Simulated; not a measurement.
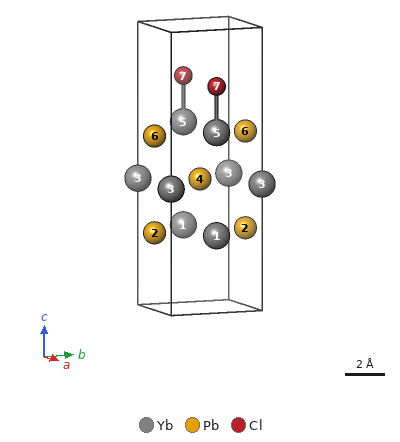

**Figure 1.** The structure (ball-and-stick view of the cell of the calculation, with the vacuum cut short, seen slightly off an axis; atoms are numbered from 1 in the order of the input).

**Yb$_{3}$Pb$_{3}$Cl: single-point calculation**

System: Yb$_{3}$Pb$_{3}$Cl (slab, 7 atoms in the cell).
Method: DFT, PBE, plane waves, PAW.

The run did not end well. Figures and captions count atoms from 1; the log counts them from 0 in places.

Input
```yaml
crystal:
  lattice:
    - [4.529855183, 0.0, 0.0]
    - [0.0, 5.0891012491, 0.0]
    - [0.0, 0.0, 24.0891012491]
  atoms:
    - { symbol: Yb, position: [0.0, 0.5, 0.3528566679] }
    - { symbol: Pb, position: [0.5, 0.0, 0.3528566679] }
    - { symbol: Yb, position: [0.0, 0.0, 0.4594932454] }
    - { symbol: Pb, position: [0.5, 0.5, 0.4642625271] }
    - { symbol: Yb, position: [0.0, 0.5, 0.5766601029] }
    - { symbol: Pb, position: [0.5, 0.0, 0.5628604262] }
    - { symbol: Cl, position: [0.0, 0.5, 0.6767610901] }
basis:
  ecutwfc: 420
kpoints:
  mp_grid: { grid: [7, 6, 1] }
hamiltonian:
  xc: pbe
scf:
  occupations: { method: methfessel_paxton, width: 0.3 }
  lower_state_search: light
output:
  forces: true
  eigenvalues: true
efield:
  axis: 3
  dipole_correction: true
  ramp_width: 0.04
```

Hardware: 4 threads of Arm Neoverse V2, 24 GiB of memory available, shared host.

Launch command:
```bash
dft run input.yaml --threads 4 --pin off --max-ram 10240MiB --backend cpu --events-out ev --progress --plain --runs-dir out
```

Output
```
Engine: dft, aarch64-unknown-linux-gnu
Pseudopotentials: kind: paw
Pseudopotential: Yb, paw, valence charge 24, recommended cutoff 420 eV (normal), Yb.paw
Pseudopotential: Pb, paw, valence charge 14, recommended cutoff 420 eV (normal), Pb.paw
Pseudopotential: Cl, paw, valence charge 7, recommended cutoff 420 eV (normal), Cl.paw
Functional definition: PBE
  parameter kappa = 0.804
  parameter beta = 0.06672455060314922
  exchange = pbe_x(kappa = kappa, mu = beta*pi^2/3)
  correlation = pbe_c(beta = beta)
Crystal: 7 atoms, lattice volume = 555.323 Å³
Basis set: ecut = 420 eV, 10939 PW (Γ), exchange–correlation on 64×72×324 points (8 copies of the dense FFT grid, shifted against one another)
Bands: 73, of which v1, the nominal top of the filled ones, is band 61 counted from 1 (60 counted from 0)
Symmetry: 4 space group operations
Space group: Pmm2 (ITA 25), of the structure as read, at distance tolerance 8.2e-5 Å
k-points: 16 of 42
Non-local potential: Yb, projectors of the file, l = 0: 3, l = 1: 2, l = 2: 2, l = 3: 3
Non-local potential: Pb, projectors of the file, l = 0: 2, l = 1: 2, l = 2: 2, l = 3: 2
Non-local potential: Cl, projectors of the file, l = 0: 2, l = 1: 2, l = 2: 2
PAW form: soft (Blöchl's): semilocal exchange-correlation on the pseudo side does not see the compensation charge
PAW one-centre angular grid: Yb, 590 points (default); XC on 64 Gauss nodes
PAW one-centre angular grid: Pb, 590 points (default); XC on 64 Gauss nodes
PAW one-centre angular grid: Cl, 110 points (default); XC on 64 Gauss nodes
Initial density: superposition of atomic densities (neutral atoms: chi_scale 0, normalization atom)
Initial wavefunctions: pseudopotential atomic-orbital guess
Functional: x = pbe(κ = 0.804, μ = 0.2195149727645171), c = pbe(β = 0.06672455060314922)
SCF iter   1: F=—  HF=-78188.148184 eV  |F-HF|=—  |Δ(HF+E_count)|=         —  Δρ=3.59e-2  dr2=1.19e1  ethr=3.10e-3  p=-0.000 e·Å  D=-2.72e-7 V/Å  ΔV_dip=0.00 eV  dr2_dipole=2.53e0  V_vac-E_F(+/−)=5.80/5.80 eV  ⟨swp⟩=7.4  Hψ=4746  notcnv=0
efield: sawtooth ramp at fractional position 0.9948 (placed from the atoms, in the widest stretch of the axis that holds none; the zero of the levels goes with the place), width 0.0400; the density the first Hamiltonian is built on has a dipole p = -0.000 e·Å; the dipole correction subtracts the counter field D = -2.72e-7 V/Å, which shifts the + side's vacuum level by +0.00 eV against the − side's; the planar-averaged density in the ramp window peaks in size at 2.9e-7 e/Å³
preconditioner: auto → LDOS  [metal: Δε(μ)=0.052 eV  Ē_g=11.805 eV  σ=0.300 eV  W_gap=0.15  n_scr=96 (ndim 8)  ℏωp=16.9 eV  f_vac=0.563  D(μ)=8.61/eV (n_scr^D=44)  β→1.0]
SCF iter   2: F=—  HF=-78193.935777 eV  |F-HF|=—  |Δ(HF+E_count)|=    5.79e0  S|Δr|=    0.00e0  Δρ=2.34e-1  dr2=3.47e2  ethr=3.10e-3  p=-0.418 e·Å  D=-1.36e-1 V/Å  ΔV_dip=3.28 eV  dr2_dipole=1.16e0  V_vac-E_F(+/−)=5.58/2.30 eV  ⟨swp⟩=5.9  Hψ=3171  notcnv=0  defer=68  recentre
SCF iter   3: F=—  HF=-78189.701006 eV  |F-HF|=—  |Δ(HF+E_count)|=    4.23e0  S|Δr|=    0.00e0  Δρ=1.38e-1  dr2=1.45e2  ethr=3.10e-3  p=-0.051 e·Å  D=-1.66e-2 V/Å  ΔV_dip=0.40 eV  dr2_dipole=7.98e0  V_vac-E_F(+/−)=4.94/4.53 eV  ⟨swp⟩=4.1  Hψ=3483  notcnv=0  defer=14
SCF iter   4: F=—  HF=-78189.016409 eV  |F-HF|=—  |Δ(HF+E_count)|=   6.85e-1  S|Δr|=    0.00e0  Δρ=1.29e-1  dr2=1.29e2  ethr=3.10e-3  p=-0.074 e·Å  D=-2.40e-2 V/Å  ΔV_dip=0.58 eV  dr2_dipole=8.18e0  V_vac-E_F(+/−)=5.20/4.62 eV  ⟨swp⟩=1.1  Hψ=1346  notcnv=0  defer=15
SCF iter   5: F=—  HF=-78188.824072 eV  |F-HF|=—  |Δ(HF+E_count)|=   1.92e-1  S|Δr|=    0.00e0  Δρ=1.10e-1  dr2=1.09e2  ethr=3.10e-3  p=-0.094 e·Å  D=-3.05e-2 V/Å  ΔV_dip=0.74 eV  dr2_dipole=1.52e1  V_vac-E_F(+/−)=5.34/4.60 eV  ⟨swp⟩=2.0  Hψ=1462  notcnv=0  defer=31
SCF iter   6: F=—  HF=-78193.854873 eV  |F-HF|=—  |Δ(HF+E_count)|=    5.03e0  S|Δr|=    0.00e0  Δρ=2.55e-1  dr2=5.18e2  ethr=3.10e-3  p=-0.232 e·Å  D=-7.56e-2 V/Å  ΔV_dip=1.82 eV  dr2_dipole=4.88e1  V_vac-E_F(+/−)=4.80/2.98 eV  ⟨swp⟩=3.1  Hψ=2448  notcnv=0  defer=32  recentre
SCF iter   7: F=—  HF=-78191.230809 eV  |F-HF|=—  |Δ(HF+E_count)|=    2.62e0  S|Δr|=    0.00e0  Δρ=1.68e-1  dr2=2.31e2  ethr=3.10e-3  p=-0.190 e·Å  D=-6.19e-2 V/Å  ΔV_dip=1.49 eV  dr2_dipole=2.48e1  V_vac-E_F(+/−)=5.08/3.58 eV  ⟨swp⟩=2.9  Hψ=1638  notcnv=0  defer=13
SCF iter   8: F=—  HF=-78192.036790 eV  |F-HF|=—  |Δ(HF+E_count)|=   8.06e-1  S|Δr|=    0.00e0  Δρ=1.87e-1  dr2=2.82e2  ethr=3.10e-3  p=-0.245 e·Å  D=-7.99e-2 V/Å  ΔV_dip=1.92 eV  dr2_dipole=2.77e1  V_vac-E_F(+/−)=5.10/3.17 eV  ⟨swp⟩=3.2  Hψ=1793  notcnv=0  defer=22
SCF iter   9: F=—  HF=-78191.839521 eV  |F-HF|=—  |Δ(HF+E_count)|=   1.97e-1  S|Δr|=    0.00e0  Δρ=1.75e-1  dr2=2.47e2  ethr=3.10e-3  p=-0.244 e·Å  D=-7.94e-2 V/Å  ΔV_dip=1.91 eV  dr2_dipole=2.45e1  V_vac-E_F(+/−)=5.16/3.25 eV  ⟨swp⟩=1.2  Hψ=1210  notcnv=0  defer=21
SCF iter  10: F=—  HF=-78188.941641 eV  |F-HF|=—  |Δ(HF+E_count)|=    2.90e0  S|Δr|=    0.00e0  Δρ=1.06e-1  dr2=9.66e1  ethr=3.10e-3  p=-0.173 e·Å  D=-5.64e-2 V/Å  ΔV_dip=1.36 eV  dr2_dipole=1.21e1  V_vac-E_F(+/−)=5.55/4.19 eV  ⟨swp⟩=2.1  Hψ=1846  notcnv=0  defer=21
SCF iter  11: F=—  HF=-78187.849612 eV  |F-HF|=—  |Δ(HF+E_count)|=    1.09e0  S|Δr|=    0.00e0  Δρ=6.21e-2  dr2=3.98e1  ethr=3.10e-3  p=-0.098 e·Å  D=-3.21e-2 V/Å  ΔV_dip=0.77 eV  dr2_dipole=7.67e0  V_vac-E_F(+/−)=5.75/4.98 eV  ⟨swp⟩=3.1  Hψ=1972  notcnv=0  defer=38
[... 125 lines of further cycles ...]
SCF iter 137: F=—  HF=-78186.642517 eV  |F-HF|=—  |Δ(HF+E_count)|=   2.89e-2  S|Δr|=    0.00e0  Δρ=1.48e-2  dr2=1.63e0  ethr=8.03e-4  p=-0.396 e·Å  D=-1.29e-1 V/Å  ΔV_dip=3.11 eV  dr2_dipole=2.32e-1  V_vac-E_F(+/−)=6.84/3.73 eV  ⟨swp⟩=1.0  Hψ=1104  notcnv=0  defer=59
SCF iter 138: F=—  HF=-78186.680701 eV  |F-HF|=—  |Δ(HF+E_count)|=   3.82e-2  S|Δr|=    0.00e0  Δρ=1.61e-2  dr2=2.03e0  ethr=8.03e-4  p=-0.393 e·Å  D=-1.28e-1 V/Å  ΔV_dip=3.08 eV  dr2_dipole=3.03e-1  V_vac-E_F(+/−)=6.83/3.75 eV  ⟨swp⟩=1.1  Hψ=1284  notcnv=0  defer=59
SCF iter 139: F=—  HF=-78186.688282 eV  |F-HF|=—  |Δ(HF+E_count)|=   7.58e-3  S|Δr|=    0.00e0  Δρ=1.07e-2  dr2=6.82e-1  ethr=8.03e-4  p=-0.399 e·Å  D=-1.30e-1 V/Å  ΔV_dip=3.13 eV  dr2_dipole=7.22e-2  V_vac-E_F(+/−)=6.84/3.71 eV  ⟨swp⟩=1.2  Hψ=1111  notcnv=0  defer=59
SCF iter 140: F=—  HF=-78186.720855 eV  |F-HF|=—  |Δ(HF+E_count)|=   3.26e-2  S|Δr|=    0.00e0  Δρ=1.00e-2  dr2=5.79e-1  ethr=5.64e-4  p=-0.400 e·Å  D=-1.30e-1 V/Å  ΔV_dip=3.14 eV  dr2_dipole=1.15e-2  V_vac-E_F(+/−)=6.85/3.71 eV  ⟨swp⟩=1.1  Hψ=1153  notcnv=0  defer=60
SCF iter 141: F=—  HF=-78186.759760 eV  |F-HF|=—  |Δ(HF+E_count)|=   3.89e-2  S|Δr|=    0.00e0  Δρ=1.19e-2  dr2=1.14e0  ethr=4.79e-4  p=-0.408 e·Å  D=-1.33e-1 V/Å  ΔV_dip=3.20 eV  dr2_dipole=1.54e-1  V_vac-E_F(+/−)=6.85/3.65 eV  ⟨swp⟩=1.1  Hψ=1122  notcnv=0  defer=60
SCF iter 142: F=—  HF=-78186.820538 eV  |F-HF|=—  |Δ(HF+E_count)|=   6.08e-2  S|Δr|=    0.00e0  Δρ=8.54e-3  dr2=4.52e-1  ethr=4.79e-4  p=-0.414 e·Å  D=-1.35e-1 V/Å  ΔV_dip=3.25 eV  dr2_dipole=1.65e-3  V_vac-E_F(+/−)=6.84/3.59 eV  ⟨swp⟩=1.1  Hψ=1109  notcnv=0  defer=60
SCF iter 143: F=—  HF=-78186.868197 eV  |F-HF|=—  |Δ(HF+E_count)|=   4.77e-2  S|Δr|=    0.00e0  Δρ=2.65e-2  dr2=6.05e0  ethr=3.73e-4  p=-0.418 e·Å  D=-1.36e-1 V/Å  ΔV_dip=3.28 eV  dr2_dipole=7.26e-1  V_vac-E_F(+/−)=6.80/3.53 eV  ⟨swp⟩=1.1  Hψ=1106  notcnv=0  defer=60  recentre
SCF iter 144: F=—  HF=-78186.836533 eV  |F-HF|=—  |Δ(HF+E_count)|=   3.17e-2  S|Δr|=    0.00e0  Δρ=7.27e-3  dr2=3.92e-1  ethr=3.73e-4  p=-0.416 e·Å  D=-1.36e-1 V/Å  ΔV_dip=3.27 eV  dr2_dipole=3.68e-2  V_vac-E_F(+/−)=6.83/3.56 eV  ⟨swp⟩=1.0  Hψ=1104  notcnv=0  defer=60
SCF iter 145: F=—  HF=-78186.857080 eV  |F-HF|=—  |Δ(HF+E_count)|=   2.05e-2  S|Δr|=    0.00e0  Δρ=7.35e-3  dr2=3.79e-1  ethr=3.24e-4  p=-0.414 e·Å  D=-1.35e-1 V/Å  ΔV_dip=3.25 eV  dr2_dipole=4.32e-2  V_vac-E_F(+/−)=6.80/3.55 eV  ⟨swp⟩=1.1  Hψ=1141  notcnv=0  defer=61
SCF iter 146: F=—  HF=-78186.863341 eV  |F-HF|=—  |Δ(HF+E_count)|=   6.26e-3  S|Δr|=    0.00e0  Δρ=2.06e-2  dr2=3.61e0  ethr=3.13e-4  p=-0.411 e·Å  D=-1.34e-1 V/Å  ΔV_dip=3.23 eV  dr2_dipole=4.33e-1  V_vac-E_F(+/−)=6.77/3.55 eV  ⟨swp⟩=1.2  Hψ=1186  notcnv=0  defer=61  recentre
```

Outcome

| quantity | value |
| --- | --- |
| outcome | stopped at the time limit |
| wall time | 2 min (CPU time 7.7 min) |
| peak memory | 1.3 GiB |

What went wrong

Settings chosen away from the usual ones: scf.occupations.method set to methfessel_paxton (from gaussian); scf.occupations.width set to 0.3 (from 0.1); scf.lower_state_search set to light. The run was cut off by its time limit, so the output is incomplete.
